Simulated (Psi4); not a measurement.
**Geometry relaxation, with input and output: SiH₃F (part 1 of 4)**

SiH₃F, SMILES F[SiH3], computed with TPSSh/def2-SVP, RKS, dispersion D3(BJ) (Psi4 1.11).

The geometry comes from this level: PBE0-D4/def2-TZVP.

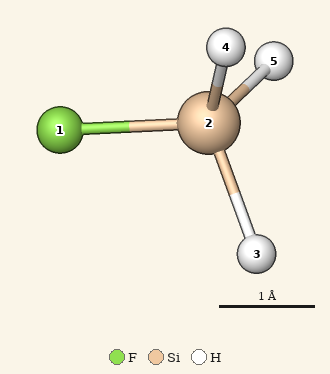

Fig. 1: The input geometry (ball-and-stick view, seen at a tilt; atoms are numbered from 1 in the order of the input). Bond lengths as drawn: F–Si 1.60 Å and H–Si 1.48 Å.

**Input (run.py)**
```python
import psi4

psi4.set_memory('1600 MB')
psi4.set_num_threads(1)
psi4.set_output_file('psi4.out', False)

mol = psi4.geometry("""
0 1
F     -1.274600     0.162800     0.858000
Si     0.043300    -0.019300    -0.030700
H     -0.367800    -0.192600    -1.443700
H      0.768600    -1.217900     0.451600
H      0.880500     1.193400     0.123400
""")

psi4.set_options({
    'basis': 'def2-SVP',
    'reference': 'rks',
    'geom_maxiter': 60,
})

E = psi4.optimize("tpssh-d3(bj)", molecule=mol)
print('E =', round(E, 9))
mol.save_xyz_file('final.xyz', False)
for k, v in sorted(psi4.core.scalar_variables().items()):
    print(f'{k:45s} {v:18.10f}')
```

Machine: 1 thread of AMD EPYC (Zen 3), 192 GiB of memory available, shared host.

Launch command:
```bash
python run.py
```

**Output**
```
Psi4 1.11 release

gradient() will perform analytic gradient computation.

   => Loading Basis Set <=

    Name: DEF2-SVP
    Role: ORBITAL
    Keyword: BASIS

   => TPSSH-D3(BJ): Empirical Dispersion <=

        s6 =       1.000000
        s8 =       2.238200
        a1 =       0.452900
        a2 =       4.655000

         ---------------------------------------------------------
                                   SCF
                              RKS Reference
                        1 Threads,   1525 MiB Core
         ---------------------------------------------------------

  ==> Geometry <==

    Molecular point group: c1
    Full point group: C1

    Geometry (in Angstrom), charge = 0, multiplicity = 1:

       Center              X                  Y                   Z               Mass
    ------------   -----------------  -----------------  -----------------  -----------------
         F           -0.840336868553     0.116115153274     0.566668222700    18.998403162730
         SI           0.477563131447    -0.065984846726    -0.322031777300    27.976926534650
         H            0.066463131447    -0.239284846726    -1.735031777300     1.007825032230
         H            1.202863131447    -1.264584846726     0.160268222700     1.007825032230
         H            1.314763131447     1.146715153274    -0.167931777300     1.007825032230

  Running in c1 symmetry.

  Rotational constants: A =      2.81841  B =      0.47522  C =      0.47522 [cm^-1]
  Rotational constants: A =  84493.72043  B =  14246.69768  C =  14246.59312 [MHz]
  Nuclear repulsion =   63.042807224251995

  Charge       = 0
  Multiplicity = 1
  Electrons    = 26
  Nalpha       = 13
  Nbeta        = 13

  ==> Algorithm <==

  SCF Algorithm Type is DF.
  DIIS enabled.
  MOM disabled.
  Fractional occupation disabled.
  Guess Type is SAD.
  Energy threshold   = 1.00e-08
  Density threshold  = 1.00e-08
  Integral threshold = 1.00e-12

  ==> Primary Basis <==

  Basis Set: DEF2-SVP
    Blend: DEF2-SVP
    Number of shells: 23
    Number of basis functions: 47
    Number of Cartesian functions: 49
    Spherical Harmonics?: true
    Max angular momentum: 2

  ==> DFT Potential <==

   => LibXC <=

    Version 7.1.2

   => Composite Functional: TPSSH-D3BJ2B <=

    TPSSh-d3bj2b Hyb-GGA Exchange-Correlation Functional

    Deriv               =              1
    GGA                 =           TRUE
    Meta                =           TRUE

    Exchange Hybrid     =           TRUE
    MP2 Hybrid          =          FALSE

   => Exchange Functionals <=

    0.9000   Tao, Perdew, Staroverov & Scuseria

   => Exact (HF) Exchange <=

    0.1000               HF

   => Correlation Functionals <=

    1.0000   Tao, Perdew, Staroverov & Scuseria

   => LibXC Density Thresholds  <==

    XC_HYB_MGGA_XC_TPSSH:  1.00E-15

   => Molecular Quadrature <=

    Radial Scheme          =       TREUTLER
    Pruning Scheme         =           NONE
    Nuclear Scheme         =       TREUTLER

    Blocking Scheme        =         OCTREE
    BS radius alpha        =              1
    Pruning alpha          =              1
    Radial Points          =             75
    Spherical Points       =            302
    Total Points           =         109134
    Total Blocks           =            869
    Max Points             =            256
    Max Functions          =             47
    Weights Tolerance      =       1.00E-15

   => Loading Basis Set <=

    Name: (DEF2-SVP AUX)
    Role: JKFIT
    Keyword: DF_BASIS_SCF

  ==> Integral Setup <==

  DFHelper Memory: AOs need 0.005 GiB; user supplied 0.785 GiB.
  SCF_SUBTYPE=INCORE selected. In-core MEM_DF algorithm will be used.
  Using in-core AOs.

  ==> MemDFJK: Density-Fitted J/K Matrices <==

    J tasked:                   Yes
    K tasked:                   Yes
    wK tasked:                   No
    Memory [MiB]:               804
    Algorithm:                 Core
    Schwarz Cutoff:           1E-12
    Mask sparsity (%):       0.0905
    Fitting Condition:        1E-10

   => Auxiliary Basis Set <=

  Basis Set: (DEF2-SVP AUX)
    Blend: DEF2-UNIVERSAL-JKFIT
    Number of shells: 81
    Number of basis functions: 259
    Number of Cartesian functions: 308
    Spherical Harmonics?: true
    Max angular momentum: 4

  Cached 100.0% of DFT collocation blocks in 0.332 [GiB].

  Minimum eigenvalue in the overlap matrix is 1.8540446049E-02.
  Reciprocal condition number of the overlap matrix is 4.6610280211E-03.
    Using symmetric orthogonalization.

  ==> Pre-Iterations <==

  SCF Guess: Superposition of Atomic Densities via on-the-fly atomic UHF (no occupation information).

   -------------------------
    Irrep   Nso     Nmo
   -------------------------
     A         47      47
   -------------------------
    Total      47      47
   -------------------------

  ==> Iterations <==

                           Total Energy        Delta E     RMS |[F,P]|

   @DF-RKS iter SAD:  -390.63120060888565   -3.90631e+02   0.00000e+00
   @DF-RKS iter   1:  -390.98346244715748   -3.52262e-01   7.41125e-03 ADIIS/DIIS
   @DF-RKS iter   2:  -390.93513771710934    4.83247e-02   1.13869e-02 ADIIS/DIIS
   @DF-RKS iter   3:  -391.02657759452228   -9.14399e-02   9.63316e-04 ADIIS/DIIS
   @DF-RKS iter   4:  -391.02766240921949   -1.08481e-03   1.27036e-04 ADIIS/DIIS
   @DF-RKS iter   5:  -391.02768357435389   -2.11651e-05   2.09828e-05 DIIS
   @DF-RKS iter   6:  -391.02768408340938   -5.09055e-07   1.87474e-06 DIIS
   @DF-RKS iter   7:  -391.02768408943473   -6.02535e-09   1.99180e-07 DIIS
   @DF-RKS iter   8:  -391.02768408947088   -3.61524e-11   3.32289e-08 DIIS
   @DF-RKS iter   9:  -391.02768408947230   -1.42109e-12   4.78922e-09 DIIS
  Energy and wave function converged.

  ==> Post-Iterations <==

   Electrons on quadrature grid:
      Ntotal   =   25.9999946368 ; deviation = -5.363e-06

    Orbital Energies [Eh]
    ---------------------

    Doubly Occupied:

       1A    -66.018606     2A    -24.593201     3A     -5.258269
       4A     -3.612294     5A     -3.607928     6A     -3.607927
       7A     -1.135677     8A     -0.541586     9A     -0.431399
      10A     -0.419570    11A     -0.419567    12A     -0.332072
      13A     -0.332060

    Virtual:

      14A      0.003810    15A      0.069097    16A      0.069112
      17A      0.089252    18A      0.199075    19A      0.302893
      20A      0.302904    21A      0.436581    22A      0.436586
      23A      0.443580    24A      0.501948    25A      0.501957
      26A      0.568805    27A      0.841545    28A      0.910260
      29A      0.910317    30A      1.230732    31A      1.230734
      32A      1.244575    33A      1.388107    34A      1.515803
      35A      1.566800    36A      1.566826    37A      1.745165
      38A      1.745187    39A      1.776716    40A      2.011222
      41A      2.212742    42A      2.212804    43A      3.074319
      44A      3.074372    45A      3.159155    46A      3.159161
      47A      3.540056

    Final Occupation by Irrep:
              A
    DOCC [    13 ]
    NA   [    13 ]
    NB   [    13 ]

  @DF-RKS Final Energy:  -391.02768408947230

   => Energetics <=

    Nuclear Repulsion Energy =             63.0428072242519946
    One-Electron Energy =                -667.4605275369178798
    Two-Electron Energy =                 242.8008429717174863
    DFT Exchange-Correlation Energy =     -29.4086781707594334
    Empirical Dispersion Energy =          -0.0021285777644137
    VV10 Nonlocal Energy =                  0.0000000000000000
    Total Energy =                       -391.0276840894723023

Computation Completed

Properties will be evaluated at   0.000000,   0.000000,   0.000000 [a0]

Properties computed using the SCF density matrix

 Multipole Moments:

 ------------------------------------------------------------------------------------
     Multipole            Electronic (a.u.)      Nuclear  (a.u.)        Total (a.u.)
 ------------------------------------------------------------------------------------

 L = 1.  Multiply by 2.5417464519 to convert [e a0] to [Debye]
 Dipole X            :         -2.8256146            3.2256518            0.4000372
 Dipole Y            :          0.3905790           -0.4457978           -0.0552188
 Dipole Z            :          1.9056565           -2.1753133           -0.2696568
 Magnitude           :                                                    0.4855859

 ------------------------------------------------------------------------------------

	total time  =         11 seconds =       0.18 minutes

         ------------------------------------------------------------
                                   SCF GRAD
         ------------------------------------------------------------

  ==> Geometry <==

    Molecular point group: c1
    Full point group: C1

    Geometry (in Angstrom), charge = 0, multiplicity = 1:

       Center              X                  Y                   Z               Mass
    ------------   -----------------  -----------------  -----------------  -----------------
         F           -0.840336868553     0.116115153274     0.566668222700    18.998403162730
         SI           0.477563131447    -0.065984846726    -0.322031777300    27.976926534650
         H            0.066463131447    -0.239284846726    -1.735031777300     1.007825032230
         H            1.202863131447    -1.264584846726     0.160268222700     1.007825032230
         H            1.314763131447     1.146715153274    -0.167931777300     1.007825032230

  Nuclear repulsion =   63.042807224251995

  ==> Basis Set <==

  Basis Set: DEF2-SVP
    Blend: DEF2-SVP
    Number of shells: 23
    Number of basis functions: 47
    Number of Cartesian functions: 49
    Spherical Harmonics?: true
    Max angular momentum: 2

  ==> DFJKGrad: Density-Fitted SCF Gradients <==

    Gradient:                    1
    J tasked:                  Yes
    K tasked:                  Yes
    wK tasked:                  No
    Integrals threads:           1
    Memory [MiB]:             1144
    Schwarz Cutoff:          1E-12
    Fitting Condition:       1E-10

   => Auxiliary Basis Set <=

  Basis Set: (DEF2-SVP AUX)
    Blend: DEF2-UNIVERSAL-JKFIT
    Number of shells: 81
    Number of basis functions: 259
    Number of Cartesian functions: 308
    Spherical Harmonics?: true
    Max angular momentum: 4

   => Molecular Quadrature <=

    Radial Scheme          =       TREUTLER
    Pruning Scheme         =           NONE
    Nuclear Scheme         =       TREUTLER

    Blocking Scheme        =         OCTREE
    BS radius alpha        =              1
    Pruning alpha          =              1
    Radial Points          =             75
    Spherical Points       =            302
    Total Points           =         109134
    Total Blocks           =            869
    Max Points             =            256
    Max Functions          =             47
    Weights Tolerance      =       1.00E-15

  -Total Gradient:
     Atom            X                  Y                   Z
    ------   -----------------  -----------------  -----------------
       1        0.017473341847    -0.002415942316    -0.011784618981
       2       -0.014460299075     0.002010247761     0.009794851582
       3       -0.000561840636     0.000194691996     0.001257360924
       4       -0.001171462795     0.000758278152     0.000258313931
       5       -0.001230700744    -0.000556402898     0.000436312525

	total time  =          1 seconds =       0.02 minutes

    			-----------------------------------------

    			 OPTKING 3.0: for geometry optimizations

    			        with contributions from

    			-----------------------------------------

	                            ===> Fragment 1 <==

	 Z (Atomic Numbers)          Masses                          Geom
	       9.000000            18.998403         -1.58800653  0.21942584  1.07084774
	      14.000000            27.976927          0.90246353 -0.12469329 -0.60855186
	       1.000000             1.007825          0.12559712 -0.45218283 -3.27873488
	       1.000000             1.007825          2.27308188 -2.38971902  0.30286305
	       1.000000             1.007825          2.48454224  2.16697758 -0.31734507

	 - Coordinate -           - BOHR/RAD -       - ANG/DEG -
	 R(1,2)           =         3.023449           1.599940
	 R(2,3)           =         2.800116           1.481757
	 R(2,4)           =         2.799931           1.481660
	 R(2,5)           =         2.799916           1.481652
	 B(1,2,3)         =         1.890686         108.328338
	 B(1,2,4)         =         1.890715         108.329987
	 B(1,2,5)         =         1.890737         108.331275
	 B(3,2,4)         =         1.930086         110.585754
	 B(3,2,5)         =         1.930153         110.589598
	 B(4,2,5)         =         1.930139         110.588830
	 O(1,2,3,4)       =         0.985663          56.474315
	 O(1,2,3,5)       =        -0.985608         -56.471188
	 O(1,2,4,5)       =         0.985586          56.469906
	 O(3,2,1,4)       =        -0.965128         -55.297742
	 O(3,2,1,5)       =         0.965050          55.293282
	 O(3,2,4,5)       =        -0.905100         -51.858432
	 O(4,2,1,3)       =         0.965114          55.296953
	 O(4,2,1,5)       =        -0.965036         -55.292472
	 O(4,2,3,5)       =         0.905107          51.858799
	 O(5,2,1,3)       =        -0.965025         -55.291877
	 O(5,2,1,4)       =         0.965025          55.291856
	 O(5,2,3,4)       =        -0.905075         -51.856960
```

Cost: the Psi4 run behind this (5 atoms in its input) needed 37 s of wall time on one thread of AMD EPYC 7R43 (Zen 3). The machine was shared with other jobs, which can slow a run.
